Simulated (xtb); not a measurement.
C2H4F2OSi: frequency calculation

The run: frequency calculation of C2H4F2OSi. Method and program: GFN1-xTB (xtb 6.7.1).

The geometry was optimised with GFN1-xTB.

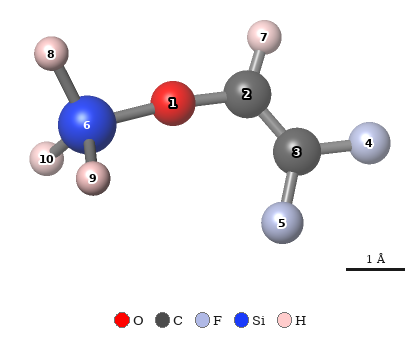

**Figure 1.** The structure as given in the input (ball-and-stick view, seen at an oblique angle; atoms are numbered from 1 in the order of the input).

Summary

```csv
quantity,value
outcome,converged
electrons treated,36
total energy,−23.288520 hartree
dispersion energy,−0.002897 hartree
basis functions,38
HOMO,−11.93 eV
LUMO,−6.84 eV
zero-point energy,0.054361 hartree
dipole moment,1.58 D
"wavenumbers, lowest and highest",13 and 3109 cm⁻¹
hardware,"1 thread of Intel Xeon @ 2.70GHz, 189 GiB of memory available, shared host"
wall time,0.88 s
peak memory,0.071 GiB
```

Notes

Settings chosen away from the usual ones: method = gfn1-xtb; task = frequencies; x = {"symmetry_threshold": 0.001}; geo = {"prev": "A"}.

Input file (struc.xyz)
```
10

O     -0.259708     0.004841     0.444607
C      0.499605    -1.080346     0.141622
C      1.192174    -1.160164    -0.981614
F      1.933067    -2.213441    -1.282557
F      1.242551    -0.239934    -1.923555
Si    -1.107039     1.367987     0.639720
H      0.515592    -1.889054     0.863904
H     -2.161042     1.073739     1.587452
H     -1.650405     1.759754    -0.643450
H     -0.204784     2.376628     1.153870
```

File input.inp
```
$symmetry
   desy=0.001
$end
```

Run as:
```bash
xtb struc.xyz --hess --input input.inp --gfn 1 > xtb.out 2> xtb.err
```

The program's output
```
* xtb version 6.7.1
   ID    Z sym.   atoms
    1    8 O      1
    2    6 C      2, 3
    3    9 F      4, 5
    4   14 Si     6
    5    1 H      7-10

           -------------------------------------------------
          |                Calculation Setup                |
           -------------------------------------------------

          program call               : xtb struc.xyz --hess --input input.inp --gfn 1
          coordinate file            : struc.xyz
          omp threads                :                     1

           -------------------------------------------------
          |                 G F N 1 - x T B                 |
           -------------------------------------------------

      * Hamiltonian:
        H0-scaling (s, p, d)           1.850000    2.250000    2.000000
        zeta-weighting                 0.000000
      * Dispersion:
        s8                             2.400000
        a1                             0.630000
        a2                             5.000000
        s9                             0.000000
      * Repulsion:
        kExp                           1.500000
        rExp                           1.000000
      * Coulomb:
        alpha                          2.000000
        third order                    atomic
        anisotropic                    false
      * Halogen bond correction:
        rad-scale                      1.300000
        damping                        0.440000

          ...................................................
          :                      SETUP                      :
          :.................................................:
          :  # basis functions                  38          :
          :  # atomic orbitals                  37          :
          :  # shells                           21          :
          :  # electrons                        36          :
          :  # halogen bonds                     0          :
          :  max. iterations                   250          :
          :  Hamiltonian                  GFN1-xTB          :
          :  restarted?                      false          :
          :  GBSA solvation                  false          :
          :  PC potential                    false          :
          :  electronic temp.          300.0000000     K    :
          :  accuracy                    1.0000000          :
          :  -> integral cutoff          0.2500000E+02      :
          :  -> integral neglect         0.1000000E-07      :
          :  -> SCF convergence          0.1000000E-05 Eh   :
          :  -> wf. convergence          0.2000000E-04 e    :
          :  Broyden damping             0.4000000          :
          :  net charge                          0          :
          :  unpaired electrons                  0          :
          ...................................................

 iter      E             dE          RMSdq      gap      omega  full diag
   1    -23.3600306 -0.233600E+02  0.760E+00    4.51       0.0  T
   2    -23.4243593 -0.643287E-01  0.437E+00    5.16       1.0  T
   3    -23.4163293  0.803001E-02  0.190E+00    5.19       1.0  T
   4    -23.4329381 -0.166088E-01  0.363E-01    5.02       1.0  T
   5    -23.4336022 -0.664062E-03  0.951E-02    5.07       1.0  T
   6    -23.4336825 -0.802790E-04  0.187E-02    5.08       1.7  T
   7    -23.4336848 -0.238073E-05  0.308E-03    5.08      10.3  T
   8    -23.4336849 -0.494068E-07  0.111E-03    5.08      28.6  T
   9    -23.4336849 -0.251849E-08  0.207E-04    5.08     153.1  T
  10    -23.4336849 -0.310983E-09  0.110E-04    5.08     288.4  T
  11    -23.4336849 -0.116614E-09  0.816E-06    5.08    3874.6  T

   *** convergence criteria satisfied after 11 iterations ***

         #    Occupation            Energy/Eh            Energy/eV
      -------------------------------------------------------------
         1        2.0000           -0.8987566             -24.4564
       ...           ...                  ...                  ...
        12        2.0000           -0.5758113             -15.6686
        13        2.0000           -0.5646256             -15.3642
        14        2.0000           -0.5641300             -15.3508
        15        2.0000           -0.5268248             -14.3356
        16        2.0000           -0.4653008             -12.6615
        17        2.0000           -0.4579871             -12.4625
        18        2.0000           -0.4382394             -11.9251 (HOMO)
        19                         -0.2514538              -6.8424 (LUMO)
        20                         -0.1943304              -5.2880
        21                         -0.1528053              -4.1580
        22                         -0.1501591              -4.0860
        23                         -0.1300496              -3.5388
       ...                                ...                  ...
        37                          1.3945507              37.9477
      -------------------------------------------------------------
                  HL-Gap            0.1867856 Eh            5.0827 eV
             Fermi-level           -0.3448466 Eh           -9.3838 eV

 SCC (total)                   0 d,  0 h,  0 min,  0.016 sec
 SCC setup                      ...        0 min,  0.000 sec (  0.800%)
 Dispersion                     ...        0 min,  0.000 sec (  0.392%)
 classical contributions        ...        0 min,  0.000 sec (  0.129%)
 integral evaluation            ...        0 min,  0.004 sec ( 24.435%)
 iterations                     ...        0 min,  0.005 sec ( 28.561%)
 molecular gradient             ...        0 min,  0.007 sec ( 44.116%)
 printout                       ...        0 min,  0.000 sec (  1.477%)

         :::::::::::::::::::::::::::::::::::::::::::::::::::::
         ::                     SUMMARY                     ::
         :::::::::::::::::::::::::::::::::::::::::::::::::::::
         :: total energy             -23.288519852650 Eh    ::
         :: gradient norm              0.000035839881 Eh/a0 ::
         :: HOMO-LUMO gap              5.082695519140 eV    ::
         ::.................................................::
         :: SCC energy               -23.433684891636 Eh    ::
         :: -> electrostatic           0.058467703555 Eh    ::
         :: repulsion energy           0.148061849505 Eh    ::
         :: dispersion energy         -0.002896810520 Eh    ::
         :: halogen bond corr.         0.000000000000 Eh    ::
         :: add. restraining           0.000000000000 Eh    ::
         :: total charge              -0.000000000000 e     ::
         :::::::::::::::::::::::::::::::::::::::::::::::::::::

           -------------------------------------------------
          |                Numerical Hessian                |
           -------------------------------------------------
step length          :   0.00500
SCC accuracy         :   0.30000
Hessian scale factor :   1.00000
frozen atoms in %    :   0.00000    0
RMS gradient         :   0.00004
estimated CPU  time      0.01 min

writing file <hessian>.

 projected vibrational frequencies (cm⁻¹)
eigval :       -0.00    -0.00    -0.00     0.00     0.00     0.00
eigval :       13.12    70.80   105.68   240.37   340.76   394.84
eigval :      439.29   535.77   618.61   621.14   748.78   775.82
eigval :      858.18   859.93   871.71   922.25  1211.46  1287.70
eigval :     1314.42  1802.04  2238.28  2239.45  2242.78  3108.68
           -------------------------------------------------
          |                Property Printout                |
           -------------------------------------------------

    * Orbital Energies and Occupations

         #    Occupation            Energy/Eh            Energy/eV
      -------------------------------------------------------------
         1        2.0000           -0.8987565             -24.4564
       ...           ...                  ...                  ...
         6        2.0000           -0.6485218             -17.6472
         7        2.0000           -0.6416918             -17.4613
         8        2.0000           -0.6330337             -17.2257
         9        2.0000           -0.6124452             -16.6655
        10        2.0000           -0.6029905             -16.4082
        11        2.0000           -0.5817825             -15.8311
        12        2.0000           -0.5758112             -15.6686
        13        2.0000           -0.5646255             -15.3642
        14        2.0000           -0.5641299             -15.3508
        15        2.0000           -0.5268247             -14.3356
        16        2.0000           -0.4653008             -12.6615
        17        2.0000           -0.4579871             -12.4625
        18        2.0000           -0.4382394             -11.9251 (HOMO)
        19                         -0.2514537              -6.8424 (LUMO)
        20                         -0.1943304              -5.2880
        21                         -0.1528053              -4.1580
        22                         -0.1501591              -4.0860
        23                         -0.1300495              -3.5388
        24                         -0.0528506              -1.4381
        25                         -0.0520798              -1.4172
        26                         -0.0383163              -1.0426
        27                         -0.0260052              -0.7076
        28                          0.0024049               0.0654
        29                          0.0460654               1.2535
       ...                                ...                  ...
        37                          1.3945507              37.9477
      -------------------------------------------------------------
                  HL-Gap            0.1867856 Eh            5.0827 eV
             Fermi-level           -0.3448466 Eh           -9.3838 eV

  Mulliken/CM5 charges         n(s)   n(p)   n(d)
     1O    -0.35801 -0.40972   1.620  4.738  0.000
     2C     0.16122  0.14341   0.974  2.865  0.000
     3C     0.42087  0.45879   0.984  2.595  0.000
     4F    -0.23386 -0.25616   1.817  5.417  0.000
     5F    -0.21786 -0.23904   1.814  5.404  0.000
     6Si    0.36962  0.10655   1.183  1.701  0.746
     7H     0.06123  0.12552   0.939  0.000  0.000
     8H    -0.06946  0.02190   1.069  0.000  0.000
     9H    -0.06621  0.02503   1.066  0.000  0.000
    10H    -0.06754  0.02372   1.068  0.000  0.000

Wiberg/Mayer (AO) data.
largest (>0.10) Wiberg bond orders for each atom

 ---------------------------------------------------------------------------
     #   Z sym  total        # sym  WBO       # sym  WBO       # sym  WBO
 ---------------------------------------------------------------------------
     1   8 O    2.440 --     6 Si   1.352     2 C    0.986
     2   6 C    3.895 --     3 C    1.760     1 O    0.986     7 H    0.960
     3   6 C    3.778 --     2 C    1.760     5 F    0.967     4 F    0.954
     4   9 F    1.099 --     3 C    0.954
     5   9 F    1.121 --     3 C    0.967
     6  14 Si   4.251 --     1 O    1.352     9 H    0.945     8 H    0.944
                            10 H    0.944
     7   1 H    1.000 --     2 C    0.960
     8   1 H    0.991 --     6 Si   0.944
     9   1 H    0.991 --     6 Si   0.945
    10   1 H    0.991 --     6 Si   0.944
 ---------------------------------------------------------------------------

Topologies differ in total number of bonds
Writing topology from bond orders to xtbtopo.mol

 dipole moment from electron density (au)
     X       Y       Z
  -0.1628  -0.2731   0.5349  total (Debye):    1.582

           -------------------------------------------------
          |               Frequency Printout                |
           -------------------------------------------------
 projected vibrational frequencies (cm⁻¹)
eigval :       -0.00    -0.00    -0.00     0.00     0.00     0.00
eigval :       13.12    70.80   105.68   240.37   340.76   394.84
eigval :      439.29   535.77   618.61   621.14   748.78   775.82
eigval :      858.18   859.93   871.71   922.25  1211.46  1287.70
Molecule has no symmetry elements
It seems to be the C1 point group
eigval :     1314.42  1802.04  2238.28  2239.45  2242.78  3108.68
 reduced masses (amu)
   1: 16.68   2: 22.17   3: 19.22   4: 20.76   5: 16.81   6: 16.85   7:  2.33   8: 18.94
   9: 17.22  10: 16.13  11: 13.09  12: 19.23  13: 12.65  14: 17.59  15:  3.91  16:  4.04
  17:  3.09  18: 16.20  19:  2.19  20:  2.22  21:  2.92  22: 14.73  23:  9.16  24:  8.35
  25: 14.55  26: 12.12  27:  2.11  28:  2.05  29:  1.28  30:  1.85
 IR intensities (km·mol⁻¹)
   1:  1.39   2:  0.05   3:  0.03   4:  0.29   5:  0.07   6:  0.11   7:  0.16   8:  0.83
   9:  0.04  10:  5.75  11: 16.91  12:  8.62  13: 14.65  14: 10.40  15:169.19  16:163.59
  17: 10.60  18: 37.78  19:261.82  20:251.87  21:440.06  22: 95.80  23:106.10  24:135.74
  25:675.93  26: 69.63  27:310.00  28:288.00  29: 49.00  30: 12.46
 Raman intensities (Ä⁴*amu⁻¹)
   1:  0.00   2:  0.00   3:  0.00   4:  0.00   5:  0.00   6:  0.00   7:  0.00   8:  0.00
   9:  0.00  10:  0.00  11:  0.00  12:  0.00  13:  0.00  14:  0.00  15:  0.00  16:  0.00
  17:  0.00  18:  0.00  19:  0.00  20:  0.00  21:  0.00  22:  0.00  23:  0.00  24:  0.00
  25:  0.00  26:  0.00  27:  0.00  28:  0.00  29:  0.00  30:  0.00
 output can be read by thermo (or use thermo option).
 writing <g98.out> molden fake output.
 recommended (thermochemical) frequency scaling factor: 1.0
           -------------------------------------------------
          |             Thermodynamic Functions             |
           -------------------------------------------------

c1  symmetry found (for desy threshold:  0.10E-02) used in thermo

          ...................................................
          :                      SETUP                      :
          :.................................................:
          :  # frequencies                          24      :
          :  # imaginary freq.                       0      :
          :  linear?                             false      :
          :  only rotor calc.                    false      :
          :  symmetry                               c1      :
          :  rotational number                       1      :
          :  scaling factor                  1.0000000      :
          :  rotor cutoff                   50.0000000 cm⁻¹ :
          :  imag. cutoff                  -20.0000000 cm⁻¹ :
          :.................................................:

    mode    ω/cm⁻¹     T·S(HO)/kcal·mol⁻¹    T·S(FR)/kcal·mol⁻¹   T·S(vib)
   ------------------------------------------------------------------------
       1     13.12    -2.22786 (  0.47%)    -1.45172 ( 99.53%)    -1.45537
       2     70.80    -1.23163 ( 80.08%)    -0.95326 ( 19.92%)    -1.17619
       3    105.68    -0.99781 ( 95.23%)    -0.83467 (  4.77%)    -0.99003
       4    240.37    -0.53670 ( 99.81%)    -0.59133 (  0.19%)    -0.53680
   ------------------------------------------------------------------------

   temp. (K)  partition function   enthalpy   heat capacity  entropy
                                   cal/mol     cal/K/mol   cal/K/mol   J/K/mol
 298.15  VIB   458.                 3039.439     18.148     19.568
         ROT  0.242E+06              888.752      2.981     27.618
         INT  0.111E+09             3928.191     21.129     47.186
         TR   0.112E+28             1481.254      4.968     39.988
         TOT                        5409.4449    26.0975    87.1738   364.7353

       T/K    H(0)-H(T)+PV         H(T)/Eh          T*S/Eh         G(T)/Eh
   ------------------------------------------------------------------------
    298.15    0.862050E-02    0.629819E-01    0.414191E-01    0.215628E-01
   ------------------------------------------------------------------------

         :::::::::::::::::::::::::::::::::::::::::::::::::::::
         ::                  THERMODYNAMIC                  ::
         :::::::::::::::::::::::::::::::::::::::::::::::::::::
         :: total free energy         -23.266957080086 Eh   ::
         ::.................................................::
         :: total energy              -23.288519852651 Eh   ::
         :: zero point energy           0.054361370603 Eh   ::
         :: G(RRHO) w/o ZPVE           -0.032798598039 Eh   ::
         :: G(RRHO) contrib.            0.021562772564 Eh   ::
         :::::::::::::::::::::::::::::::::::::::::::::::::::::

           -------------------------------------------------
          | TOTAL ENERGY              -23.288519852651 Eh   |
          | TOTAL ENTHALPY            -23.225537982905 Eh   |
          | TOTAL FREE ENERGY         -23.266957080086 Eh   |
          | GRADIENT NORM               0.000035841619 Eh/α |
          | HOMO-LUMO GAP               5.082695941820 eV   |
           -------------------------------------------------

------------------------------------------------------------------------
------------------------------------------------------------------------
 total:
 *  cpu-time:     0 d,  0 h,  0 min,  0.844 sec
 * ratio c/w:     0.999 speedup
 SCF:
 *  cpu-time:     0 d,  0 h,  0 min,  0.016 sec
 * ratio c/w:     0.995 speedup
 analytical hessian:
 *  cpu-time:     0 d,  0 h,  0 min,  0.815 sec
 * ratio c/w:     0.999 speedup
```

File vibspectrum
```
$vibrational spectrum
#  mode     symmetry     wave number   IR intensity    selection rules
#                         cm**(-1)      (km*mol⁻¹)        IR
     1                      -0.00         0.00000          -
     2                      -0.00         0.00000          -
     3                      -0.00         0.00000          -
     4                       0.00         0.00000          -
     5                       0.00         0.00000          -
     6                       0.00         0.00000          -
     7        a             13.12         0.16190         YES
     8        a             70.80         0.83414         YES
     9        a            105.68         0.03747         YES
    10        a            240.37         5.74919         YES
    11        a            340.76        16.90694         YES
    12        a            394.84         8.61676         YES
    13        a            439.29        14.64525         YES
    14        a            535.77        10.39781         YES
    15        a            618.61       169.18897         YES
    16        a            621.14       163.58624         YES
    17        a            748.78        10.59527         YES
    18        a            775.82        37.78051         YES
    19        a            858.18       261.81764         YES
    20        a            859.93       251.86992         YES
    21        a            871.71       440.05673         YES
    22        a            922.25        95.80427         YES
    23        a           1211.46       106.09763         YES
    24        a           1287.70       135.74283         YES
    25        a           1314.42       675.93378         YES
    26        a           1802.04        69.62687         YES
    27        a           2238.28       309.99635         YES
    28        a           2239.45       287.99798         YES
    29        a           2242.78        48.99677         YES
    30        a           3108.68        12.45862         YES
$end
```

Standard error
```
normal termination of xtb
```

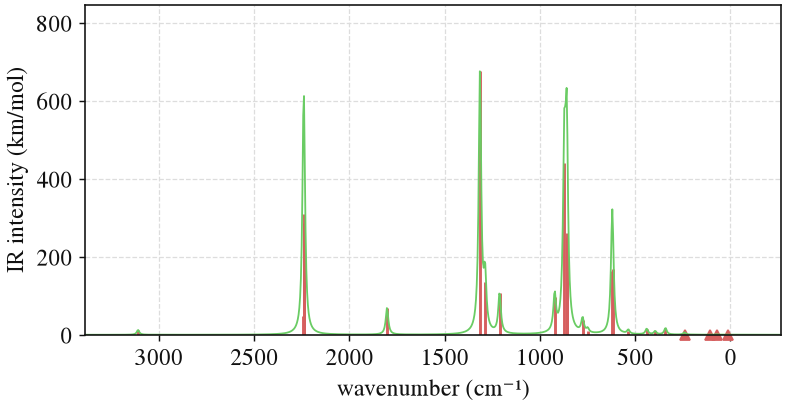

**Figure 2.** Harmonic infrared spectrum, unscaled: sticks (degenerate modes added up, dark ones marked on the axis) with a Lorentzian envelope of 16 cm⁻¹ full width, scaled to the tallest stick. 24 modes from 13 to 3109 cm⁻¹, none imaginary. The strongest line is at 1314 cm⁻¹ (676 km/mol).

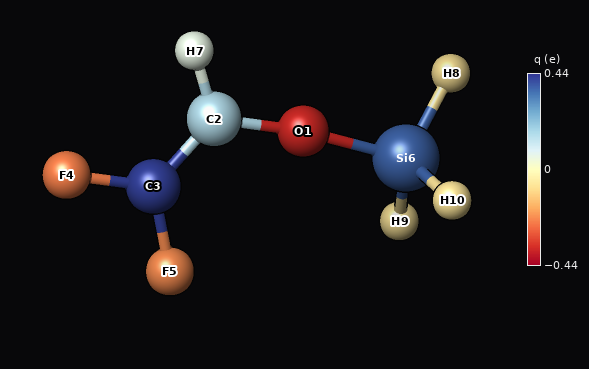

**Figure 3.** Mulliken charges, as the colour of each atom (ball-and-stick view, seen at a tilt; atoms are numbered from 1 in the order of the input). By element: O −0.36, C +0.16 to +0.42, F −0.23 to −0.22, Si +0.37 and H −0.07 to +0.06 e.
